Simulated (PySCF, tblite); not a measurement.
# CH₃O−: metal-cation adducts

What do calculations give for the metal-cation adducts of CH₃O− (`C[O-]`)?

Computed with tblite 0.8.0 and PySCF 2.14.0 and routines of our own; the level stands in each step. Atoms count from 0.

### 1 The starting structure

5 atoms, charge -1, multiplicity 1; geometry from: start built from the parent or by distance geometry.

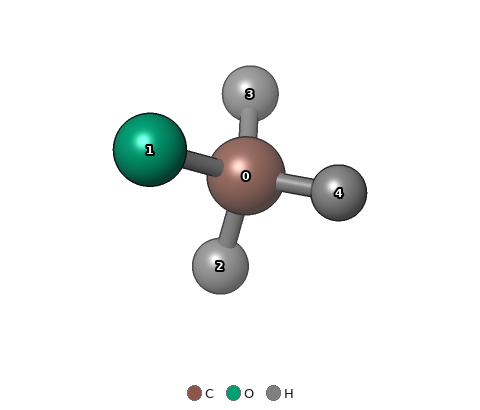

The starting geometry (carbon brown, oxygen teal, hydrogen grey).

### 2 Optimising the geometry with GFN2-xTB

The job: settings as JSON, then the geometry in Å.

```
{"job": {"kind": "relax", "xc": "GFN2-xTB", "basis": "xTB"}, "charge": -1, "multiplicity": 1}
C     -0.047200    -0.003900    -0.024900
O      1.308000    -0.149200    -0.123700
H     -0.322800    -0.176800     1.048600
H     -0.293500     1.066200    -0.324500
H     -0.627200    -0.730700    -0.609800
```

On the command line:

```sh
OMP_NUM_THREADS=1 python redox_run.py task.json out
```

This one command runs all jobs of the session in turn.

What it wrote:

```text
step      E/eV     max force
  0    -213.98559    3.123
  1    -214.11715    1.276
  2    -214.16880    1.031
  3    -214.18731    0.417
  4    -214.19399    0.247
  5    -214.19660    0.162
  6    -214.19802    0.121
  7    -214.19831    0.049
  8    -214.19844    0.034
  9    -214.19849    0.023
 10    -214.19852    0.015
 11    -214.19853    0.011
 12    -214.19853    0.003
```

Along the way:

```csv
step,energy from step 0 (eV),largest force (eV/Å)
0,0.0000,3.1233
1,-0.1316,1.2763
2,-0.1832,1.0312
3,-0.2017,0.4167
4,-0.2084,0.2472
5,-0.2110,0.1621
6,-0.2124,0.1215
7,-0.2127,0.0494
8,-0.2129,0.0343
9,-0.2129,0.0226
10,-0.2129,0.0145
11,-0.2129,0.0107
12,-0.2129,0.0030
```

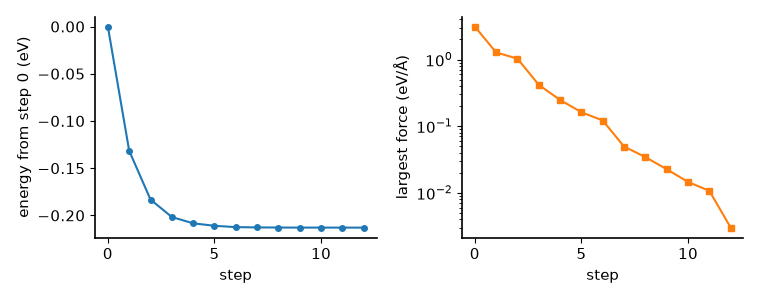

Energy and largest force along the relaxation.

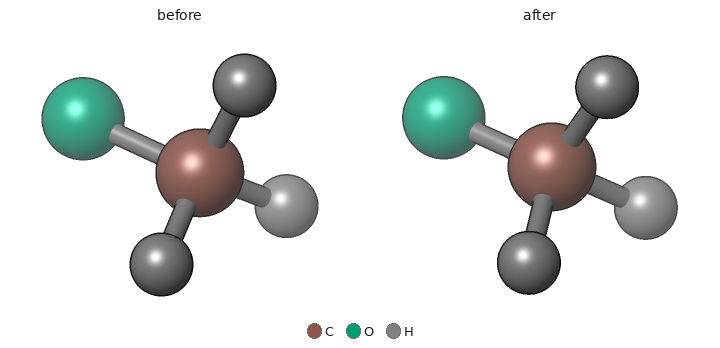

Before and after, at one scale.

Distances of close pairs at the start and the end, largest changes first:

```csv
bond,before (Å),after (Å),change (Å)
C0–O1,1.367,1.294,-0.073
C0–H4,1.099,1.157,+0.058
C0–H2,1.122,1.157,+0.035
C0–H3,1.138,1.157,+0.019
```

The final coordinates are the input of the step that follows.

### 3 Harmonic vibrations with GFN2-xTB

The job: settings as JSON, then the geometry in Å.

```
{"job": {"kind": "ir", "xc": "GFN2-xTB", "basis": "xTB"}, "charge": -1, "multiplicity": 1}
C      0.045796    -0.004594    -0.011387
O      1.320164    -0.178967    -0.149113
H     -0.367327    -0.139850     1.060577
H     -0.353189     1.041074    -0.303674
H     -0.628200    -0.711958    -0.630773
```

What it wrote:

```text
mode    cm-1     km/mol
  1    1181.7     66.94
  2    1181.8     67.03
  3    1208.8    552.26
  4    1487.0    167.35
  5    1487.2    167.25
  6    1506.7    255.13
  7    2067.5    635.60
  8    2068.1    635.74
  9    2368.0    496.36
ZPE 87.069  H(298)-E 97.164  G(298)-E 31.442 kJ/mol  S 220.43 J/(mol K)
```

Which atoms move in the most intense modes:

```csv
cm⁻¹,km/mol,atoms
1182,67.0,"H4 33 %, H2 27 %, C0 25 %"
1209,552.3,"C0 54 %, O1 44 %"
1487,167.3,"H2 38 %, H3 35 %, H4 21 %"
1487,167.2,"H4 42 %, H3 28 %, H2 24 %"
1507,255.1,"H3 30 %, H2 30 %, H4 30 %"
2068,635.6,"H4 58 %, H3 20 %, H2 18 %"
2068,635.7,"H2 46 %, H3 44 %"
2368,496.4,"H3 33 %, H2 33 %, H4 33 %"
```

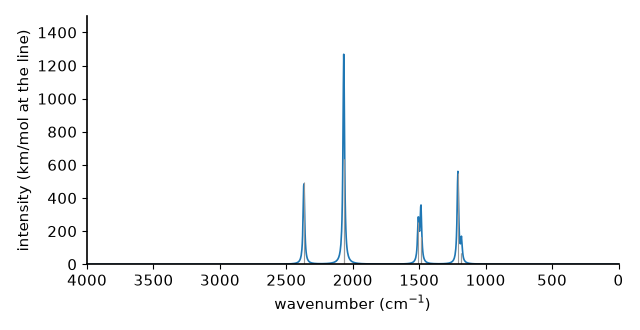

The infrared spectrum from these modes, unscaled. Lines are broadened to a width of 14 cm⁻¹ (Lorentzian).

### 4 Geometry optimisation at PBE0-D3(BJ)/ma-def2-SVP

The job: settings as JSON, then the geometry in Å.

```
{"job": {"xc": "PBE0", "basis": "ma-def2-SVP", "d3": "d3bj", "grid": 1, "kind": "geom"}, "charge": -1, "multiplicity": 1}
C      0.045796    -0.004594    -0.011387
O      1.320164    -0.178967    -0.149113
H     -0.367327    -0.139850     1.060577
H     -0.353189     1.041074    -0.303674
H     -0.628200    -0.711958    -0.630773
```

What it wrote:

```text
step   0  E = -114.89000480  max force = 0.024536
step   1  E = -114.89072956  max force = 0.005050
step   2  E = -114.89076284  max force = 0.000632
step   3  E = -114.89076353  max force = 0.000034
optimisation converged
```

Wall time 1.6 s (1 thread of Arm Neoverse V2, shared host).

Step by step:

```csv
step,energy from step 0 (eV),largest force component (eV/Å)
0,0.0000,1.2617
1,-0.0197,0.2597
2,-0.0206,0.0325
3,-0.0206,0.0017
```

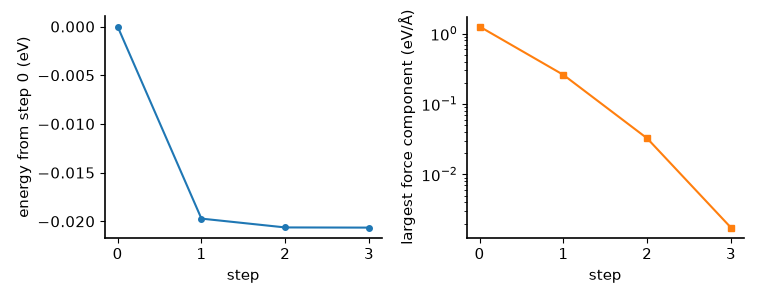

Energy and largest force along the relaxation.

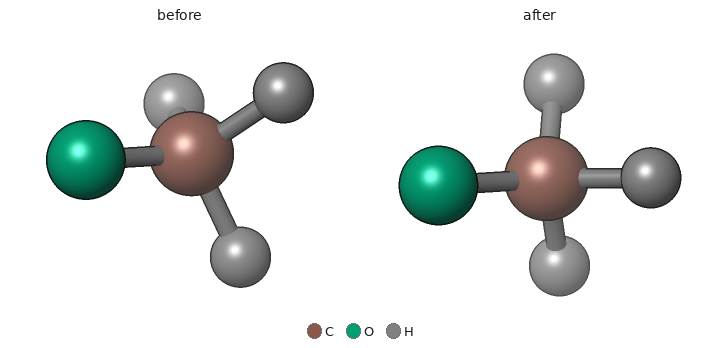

Before and after, at one scale.

Distances of close pairs at the start and the end, largest changes first:

```csv
bond,before (Å),after (Å),change (Å)
C0–O1,1.294,1.320,+0.027
C0–H4,1.157,1.149,-0.008
C0–H2,1.157,1.149,-0.008
C0–H3,1.157,1.149,-0.008
```

The next job starts from the end point, and lists it.

```csv
at the end point,value
point group (found at 0.08 Å tolerance),C3v
"rotational constants (GHz, main isotopes)","157.6, 28.210, 28.210"
```

### 5 Harmonic vibrations (CH₃O−): PBE0-D3(BJ)/ma-def2-SVP

The job: settings as JSON, then the geometry in Å.

```
{"job": {"xc": "PBE0", "basis": "ma-def2-SVP", "d3": "d3bj", "grid": 2, "kind": "hessian"}, "charge": -1, "multiplicity": 1}
C      0.044412    -0.004063    -0.011430
O      1.345131    -0.178776    -0.155905
H     -0.299877     0.463597     0.980098
H     -0.467064     0.676528    -0.783149
H     -0.605627    -0.950135    -0.064034
```

What it wrote:

```text
coarse grid: 4032 points
cycle   1  E = -114.6840624042  dE =  1.053e-01  |g| = 8.832e-01  |ddm| = 1.992e+00
cycle   2  E = -110.4595300449  dE =  4.225e+00  |g| = 2.850e+00  |ddm| = 1.476e+01
cycle   3  E = -114.8322868504  dE = -4.373e+00  |g| = 3.623e-01  |ddm| = 1.472e+01
cycle   4  E = -114.8686798044  dE = -3.639e-02  |g| = 5.186e-02  |ddm| = 5.990e-01
cycle   5  E = -114.8693143564  dE = -6.346e-04  |g| = 1.816e-02  |ddm| = 1.148e-01
cycle   6  E = -114.8693896612  dE = -7.530e-05  |g| = 7.020e-03  |ddm| = 2.167e-02
cycle   7  E = -114.8693995448  dE = -9.884e-06  |g| = 1.497e-03  |ddm| = 5.635e-03
final grid: 38536 points
cycle   8  E = -114.8907563370  dE =  3.147e-06  |g| = 8.853e-03  |ddm| = 1.379e-02
cycle   9  E = -114.8907198387  dE =  3.650e-05  |g| = 1.631e-02  |ddm| = 2.229e-02
cycle  10  E = -114.8907708979  dE = -5.106e-05  |g| = 6.584e-04  |ddm| = 1.574e-02
cycle  11  E = -114.8907710121  dE = -1.142e-07  |g| = 7.907e-05  |ddm| = 7.336e-04
cycle  12  E = -114.8907710137  dE = -1.561e-09  |g| = 8.595e-06  |ddm| = 1.359e-04
cycle  13  E = -114.8907710137  dE = -2.836e-11  |g| = 8.160e-07  |ddm| = 3.571e-05
converged SCF energy = -114.8907710137

mode    cm-1
  1    1176.5
  2    1176.5
  3    1232.5
  4    1411.8
  5    1411.9
  6    1475.1
  7    2483.6
  8    2483.6
  9    2601.4
ZPE 92.430  H(298)-E 102.533  G(298)-E 36.746 kJ/mol  S 220.65 J/(mol K)
```

Run time: 6.8 s. Hardware: 1 thread of Arm Neoverse V2, shared host; peak memory 0.61 GiB.

Zero-point energy 92.43 kJ/mol (xTB gave 87.07).

### 6 Single point (CH₃O−): PBE0-D3(BJ)/ma-def2-TZVP

Geometry: PBE0-D3(BJ)/ma-def2-SVP.

The job: settings as JSON, then the geometry in Å.

```
{"job": {"kind": "sp", "xc": "PBE0", "basis": "ma-def2-TZVP", "d3": "d3bj", "grid": 2}, "charge": -1, "multiplicity": 1}
C      0.044412    -0.004063    -0.011430
O      1.345131    -0.178776    -0.155905
H     -0.299877     0.463597     0.980098
H     -0.467064     0.676528    -0.783149
H     -0.605627    -0.950135    -0.064034
```

What it wrote:

```text
coarse grid: 4032 points
cycle   1  E = -114.8172448265  dE =  1.296e-01  |g| = 9.535e-01  |ddm| = 1.399e+00
cycle   2  E = -110.2463102340  dE =  4.571e+00  |g| = 2.973e+00  |ddm| = 1.575e+01
cycle   3  E = -114.9699874398  dE = -4.724e+00  |g| = 4.266e-01  |ddm| = 1.572e+01
cycle   4  E = -115.0201494700  dE = -5.016e-02  |g| = 8.323e-02  |ddm| = 6.311e-01
cycle   5  E = -115.0210588855  dE = -9.094e-04  |g| = 4.952e-02  |ddm| = 1.539e-01
cycle   6  E = -115.0214852493  dE = -4.264e-04  |g| = 1.421e-02  |ddm| = 3.270e-02
cycle   7  E = -115.0215381930  dE = -5.294e-05  |g| = 2.375e-03  |ddm| = 1.208e-02
cycle   8  E = -115.0215394748  dE = -1.282e-06  |g| = 2.897e-04  |ddm| = 2.247e-03
final grid: 38536 points
cycle   9  E = -115.0191508279  dE = -8.409e-06  |g| = 7.833e-03  |ddm| = 1.880e-02
cycle  10  E = -115.0191257496  dE =  2.508e-05  |g| = 1.414e-02  |ddm| = 1.529e-02
cycle  11  E = -115.0191608681  dE = -3.512e-05  |g| = 1.195e-03  |ddm| = 1.216e-02
cycle  12  E = -115.0191612046  dE = -3.365e-07  |g| = 1.493e-04  |ddm| = 1.304e-03
cycle  13  E = -115.0191612093  dE = -4.745e-09  |g| = 1.383e-05  |ddm| = 1.548e-04
converged SCF energy = -115.0191612093
```

Wall time 0.69 s (1 thread of Arm Neoverse V2, shared host).

### 7 Geometry optimisation with GFN2-xTB

This step treats CH₃AlO, `C[O-].[Al+]`.

The job: settings as JSON, then the geometry in Å.

```
{"job": {"kind": "relax", "xc": "GFN2-xTB", "basis": "xTB"}, "charge": 0, "multiplicity": 1}
C      0.060700    -0.010200    -0.016700
O      1.334400    -0.170100    -0.178900
H     -0.282400     0.456000     0.983300
H     -0.469600     0.691100    -0.803800
H     -0.608900    -0.954000    -0.052700
Al     3.229500    -0.667900    -0.324200
```

What it wrote:

```text
step      E/eV     max force
  0    -238.67664    6.140
  1    -239.37980    3.084
  2    -239.57582    2.060
  3    -239.69928    3.025
  4    -239.78560    1.457
  5    -239.82709    0.904
  6    -239.83648    0.322
  7    -239.84190    0.175
  8    -239.84539    0.086
  9    -239.84575    0.077
 10    -239.84624    0.079
 11    -239.84697    0.121
 12    -239.84808    0.141
 13    -239.84890    0.104
 14    -239.84921    0.035
 15    -239.84927    0.024
 16    -239.84930    0.018
 17    -239.84932    0.013
 18    -239.84933    0.006
```

Along the way:

```csv
step,energy from step 0 (eV),largest force (eV/Å)
0,0.0000,6.1395
1,-0.7032,3.0837
2,-0.8992,2.0600
3,-1.0226,3.0250
4,-1.1090,1.4565
5,-1.1505,0.9042
6,-1.1598,0.3221
7,-1.1653,0.1749
8,-1.1688,0.0856
9,-1.1691,0.0765
10,-1.1696,0.0787
11,-1.1703,0.1213
12,-1.1714,0.1415
13,-1.1723,0.1044
14,-1.1726,0.0352
15,-1.1726,0.0236
16,-1.1727,0.0181
17,-1.1727,0.0134
18,-1.1727,0.0059
```

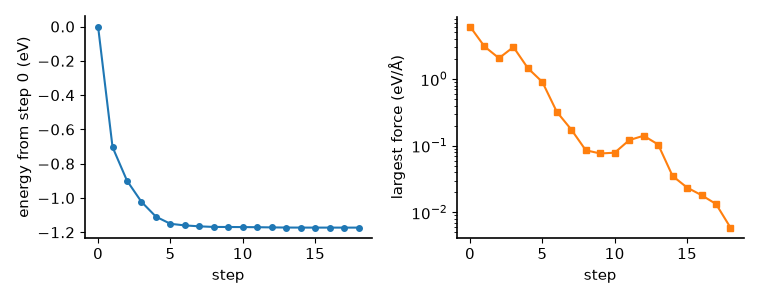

Energy and largest force along the relaxation.

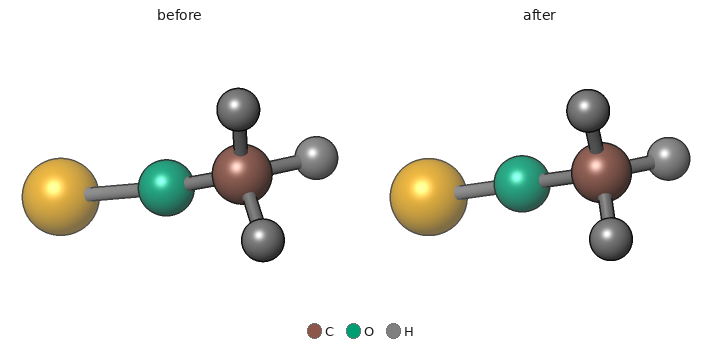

Before and after, at one scale.

Distances of close pairs at the start and the end, largest changes first:

```csv
bond,before (Å),after (Å),change (Å)
O1–Al5,1.965,1.648,-0.317
C0–O1,1.294,1.401,+0.107
C0–H3,1.180,1.092,-0.088
C0–H4,1.158,1.092,-0.066
C0–H2,1.155,1.092,-0.064
```

The final coordinates are the input of the step that follows.

### 8 Harmonic vibrations with GFN2-xTB

The job: settings as JSON, then the geometry in Å.

```
{"job": {"kind": "ir", "xc": "GFN2-xTB", "basis": "xTB"}, "charge": 0, "multiplicity": 1}
C     -0.000559    -0.009592    -0.007915
O      1.370153    -0.259677    -0.153171
H     -0.191547     0.454853     0.961603
H     -0.340423     0.661039    -0.799690
H     -0.556372    -0.947225    -0.070436
Al     2.982439    -0.554443    -0.323399
```

What it wrote:

```text
mode    cm-1     km/mol
  1     242.0      8.82
  2     242.3      8.83
  3     655.6      6.19
  4    1136.5      1.73
  5    1136.7      1.73
  6    1184.6    117.92
  7    1408.6      1.02
  8    1480.4      2.33
  9    1481.0      2.38
 10    2965.6     40.98
 11    2965.9     40.84
 12    2977.8     27.66
ZPE 106.927  H(298)-E 120.009  G(298)-E 42.707 kJ/mol  S 259.27 J/(mol K)
```

The strongest bands and the atoms that carry them (share of the mass-weighted mode):

```csv
cm⁻¹,km/mol,atoms
242,8.8,"O1 64 %, Al5 10 %"
242,8.8,"O1 64 %, Al5 10 %"
656,6.2,"Al5 48 %, C0 39 %"
1185,117.9,"O1 63 %, C0 31 %"
1481,2.4,"H4 50 %, H2 29 %, H3 16 %"
2966,41.0,"H3 46 %, H2 45 %"
2966,40.8,"H4 57 %, H3 17 %, H2 17 %"
2978,27.7,"H4 36 %, H2 32 %, H3 31 %"
```

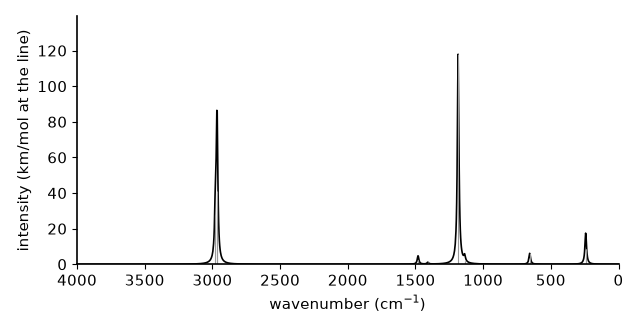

The infrared spectrum from these modes, unscaled. Lines are broadened to a width of 14 cm⁻¹ (Lorentzian).

### 9 Optimising the geometry at PBE0-D3(BJ)/ma-def2-SVP

This step treats CH₃AlO, `C[O-].[Al+]`.

Settings changed since step 8:

```diff
@@ -1,2 +1,2 @@
-{"job": {"kind": "ir", "xc": "GFN2-xTB", "basis": "xTB"}, "charge": 0, "multiplicity": 1}
+{"job": {"xc": "PBE0", "basis": "ma-def2-SVP", "d3": "d3bj", "grid": 1, "kind": "geom"}, "charge": 0, "multiplicity": 1}
 C     -0.000559    -0.009592    -0.007915
```

What it wrote:

```text
step   0  E = -357.18645320  max force = 0.037001
step   1  E = -357.18839060  max force = 0.005201
step   2  E = -357.18841769  max force = 0.000545
step   3  E = -357.18841842  max force = 0.000023
optimisation converged
```

Run time: 3.4 s. Hardware: 1 thread of Arm Neoverse V2, shared host.

Step by step:

```csv
step,energy from step 0 (eV),largest force component (eV/Å)
0,0.0000,1.9027
1,-0.0527,0.2674
2,-0.0535,0.0280
3,-0.0535,0.0012
```

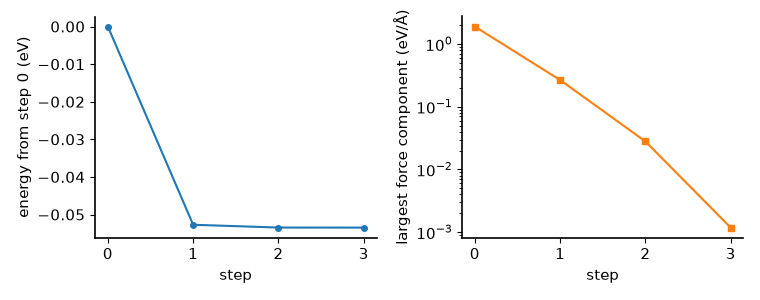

Energy and force, step by step.

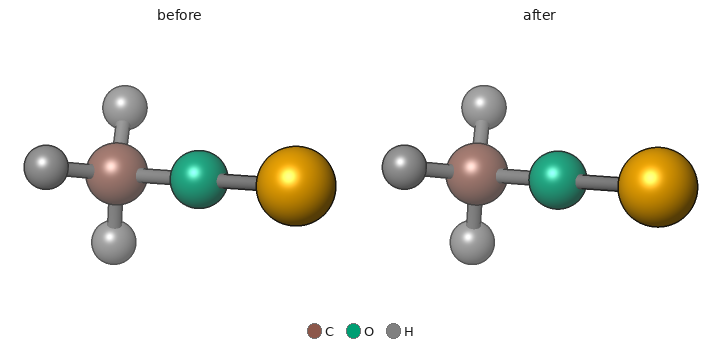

The geometry before (left) and after (right).

Distances of close pairs at the start and the end, largest changes first:

```csv
bond,before (Å),after (Å),change (Å)
O1–Al5,1.648,1.701,+0.054
C0–O1,1.401,1.383,-0.018
C0–H4,1.092,1.104,+0.012
C0–H3,1.092,1.104,+0.012
C0–H2,1.092,1.104,+0.012
```

The next job starts from the end point, and lists it.

```csv
at the end point,value
point group (found at 0.08 Å tolerance),C3v
"rotational constants (GHz, main isotopes)","157.5, 4.936, 4.936"
dipole moment (D),0.94
```

### 10 Harmonic vibrations (CH3AlO): PBE0-D3(BJ)/ma-def2-SVP

The job: settings as JSON, then the geometry in Å.

```
{"job": {"xc": "PBE0", "basis": "ma-def2-SVP", "d3": "d3bj", "grid": 2, "kind": "hessian"}, "charge": 0, "multiplicity": 1}
C      0.010058    -0.010514    -0.011336
O      1.363663    -0.261273    -0.147036
H     -0.210865     0.462509     0.961658
H     -0.350367     0.666930    -0.805366
H     -0.575463    -0.944615    -0.073148
Al     3.028469    -0.567036    -0.318725
```

What it wrote:

```text
coarse grid: 5656 points
cycle   1  E = -357.0312662702  dE =  1.474e-01  |g| = 6.936e-01  |ddm| = 2.349e+00
cycle   2  E = -356.4695387326  dE =  5.617e-01  |g| = 1.728e+00  |ddm| = 1.587e+00
cycle   3  E = -357.1316783718  dE = -6.621e-01  |g| = 6.201e-02  |ddm| = 1.118e+00
cycle   4  E = -357.1325434597  dE = -8.651e-04  |g| = 3.052e-02  |ddm| = 1.511e-01
cycle   5  E = -357.1327497187  dE = -2.063e-04  |g| = 8.383e-03  |ddm| = 3.822e-02
cycle   6  E = -357.1327667455  dE = -1.703e-05  |g| = 7.843e-04  |ddm| = 8.977e-03
cycle   7  E = -357.1327669531  dE = -2.076e-07  |g| = 1.762e-04  |ddm| = 1.927e-03
final grid: 50424 points
cycle   8  E = -357.1883877292  dE = -6.619e-06  |g| = 7.876e-03  |ddm| = 1.761e-02
cycle   9  E = -357.1883698363  dE =  1.789e-05  |g| = 1.261e-02  |ddm| = 1.236e-02
cycle  10  E = -357.1883993633  dE = -2.953e-05  |g| = 1.414e-03  |ddm| = 7.908e-03
cycle  11  E = -357.1883998477  dE = -4.844e-07  |g| = 6.304e-05  |ddm| = 1.184e-03
cycle  12  E = -357.1883998487  dE = -9.329e-10  |g| = 1.391e-05  |ddm| = 1.557e-04
cycle  13  E = -357.1883998487  dE = -4.940e-11  |g| = 2.053e-06  |ddm| = 3.048e-05
converged SCF energy = -357.1883998487

mode    cm-1
  1     148.4
  2     148.5
  3     640.0
  4    1179.3
  5    1179.3
  6    1281.8
  7    1467.6
  8    1474.7
  9    1474.7
 10    3014.7
 11    3102.1
 12    3102.4
ZPE 108.942  H(298)-E 122.786  G(298)-E 43.271 kJ/mol  S 266.70 J/(mol K)
```

Run time: 19 s. Hardware: 1 thread of Arm Neoverse V2, shared host; peak memory 0.98 GiB.

Zero-point energy 108.94 kJ/mol (xTB gave 106.93).

### 11 Single point (CH3AlO): PBE0-D3(BJ)/ma-def2-TZVP

Geometry: PBE0-D3(BJ)/ma-def2-SVP.

The job: settings as JSON, then the geometry in Å.

```
{"job": {"kind": "sp", "xc": "PBE0", "basis": "ma-def2-TZVP", "d3": "d3bj", "grid": 2}, "charge": 0, "multiplicity": 1}
C      0.010058    -0.010514    -0.011336
O      1.363663    -0.261273    -0.147036
H     -0.210865     0.462509     0.961658
H     -0.350367     0.666930    -0.805366
H     -0.575463    -0.944615    -0.073148
Al     3.028469    -0.567036    -0.318725
```

What it wrote:

```text
coarse grid: 5656 points
cycle   1  E = -357.2874389293  dE =  1.748e-01  |g| = 7.703e-01  |ddm| = 1.838e+00
cycle   2  E = -356.5766914422  dE =  7.107e-01  |g| = 1.947e+00  |ddm| = 1.493e+00
cycle   3  E = -357.4004379170  dE = -8.237e-01  |g| = 8.716e-02  |ddm| = 1.100e+00
cycle   4  E = -357.4021926617  dE = -1.755e-03  |g| = 3.837e-02  |ddm| = 1.434e-01
cycle   5  E = -357.4024928626  dE = -3.002e-04  |g| = 1.249e-02  |ddm| = 4.489e-02
cycle   6  E = -357.4025252797  dE = -3.242e-05  |g| = 1.795e-03  |ddm| = 8.725e-03
cycle   7  E = -357.4025262086  dE = -9.289e-07  |g| = 2.819e-04  |ddm| = 2.889e-03
final grid: 50424 points
cycle   8  E = -357.4006209671  dE = -1.769e-05  |g| = 8.292e-03  |ddm| = 3.186e-02
cycle   9  E = -357.4006033465  dE =  1.762e-05  |g| = 1.307e-02  |ddm| = 1.023e-02
cycle  10  E = -357.4006323419  dE = -2.900e-05  |g| = 1.585e-03  |ddm| = 6.533e-03
cycle  11  E = -357.4006328948  dE = -5.529e-07  |g| = 1.093e-04  |ddm| = 1.007e-03
cycle  12  E = -357.4006328978  dE = -2.962e-09  |g| = 2.303e-05  |ddm| = 2.375e-04
converged SCF energy = -357.4006328978
```

Run time: 1.6 s. Hardware: 1 thread of Arm Neoverse V2, shared host.

(Continued in part 2 of 3.)
